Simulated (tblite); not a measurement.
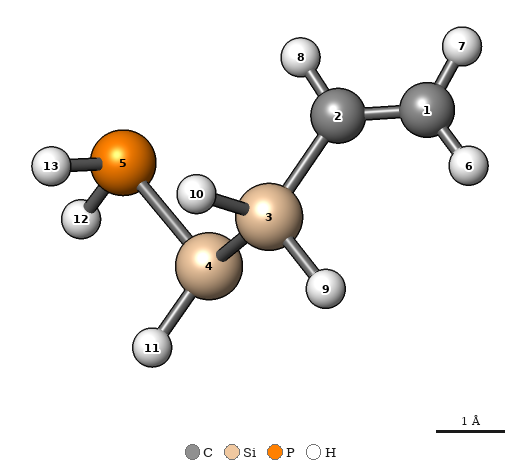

This is the input geometry for a relaxation of C2H8PSi2 (multiplicity 2). The picture is a ball-and-stick view, seen from a free direction.

Level of theory: GFN2-xTB geometry optimisation, gas phase (tblite).

```xyz
13

C    -2.5606    0.6931    1.1438
C    -1.4172    0.7881    0.4658
Si   -0.5799   -0.5780   -0.4420
Si    1.4145   -1.1013    0.5549
P     2.7994    0.6317    0.6182
H    -3.1498   -0.2251    1.1992
H    -2.9781    1.5673    1.6505
H    -0.8771    1.7363    0.4464
H    -1.4668   -1.7746   -0.4627
H    -0.3563   -0.1430   -1.8425
H     2.1098   -2.1969   -0.1771
H     3.9731   -0.0766    0.9554
H     3.0847    0.6795   -0.7634
```

### Predict the outcome.

After 191 geometry steps the energy has fallen by 4.87 kcal/mol. H12 moves most after the best rigid fit: 2.52 Å. By element the largest moves are H 2.52 Å, C 0.88 Å, Si 0.64 Å, P 0.30 Å. Near-neighbour distances that change, for instance: C2–Si3 1.842 → 1.883 Å, Si3–Si4 2.290 → 2.324 Å, P5–H12 1.412 → 1.384 Å, Si4–P5 2.219 → 2.240 Å. Among the angles between lasting bonds that change: Si4–Si3–H10 110.3° → 118.8°, P5–Si4–H11 107.3° → 101.9°, C2–Si3–Si4 110.5° → 106.3°. Among other motions, groups turn about Si4–P5 by about 135°, C2–Si3 by about 35°, Si3–Si4 by about 30°.

The structure at the end:

```xyz
13

C    -1.7125    0.7858    1.3644
C    -1.3046    0.7739    0.1049
Si   -0.7606   -0.7778   -0.8125
Si    1.3848   -1.2627   -0.0626
P     2.6127    0.5530    0.4005
H    -1.7943   -0.1234    1.9393
H    -1.9938    1.6918    1.8802
H    -1.2417    1.7175   -0.4239
H    -1.6471   -1.8956   -0.4611
H    -0.9658   -0.5070   -2.2439
H     2.2382   -1.9637   -1.0502
H     1.7540    1.0514    1.3641
H     3.4264   -0.0429    1.3475
```

The end point in the same view:

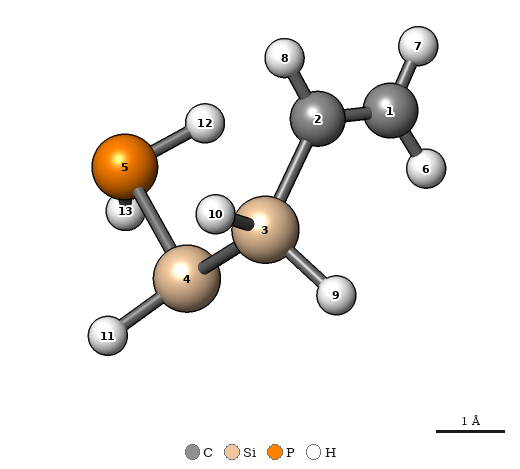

Run time: the GFN2-xTB geometry optimisation behind this (13 atoms in its input) took 2.3 s of wall time on one thread of Arm Neoverse N1, with a peak memory of 0.18 GiB. The host was shared with other jobs, which can slow a run.
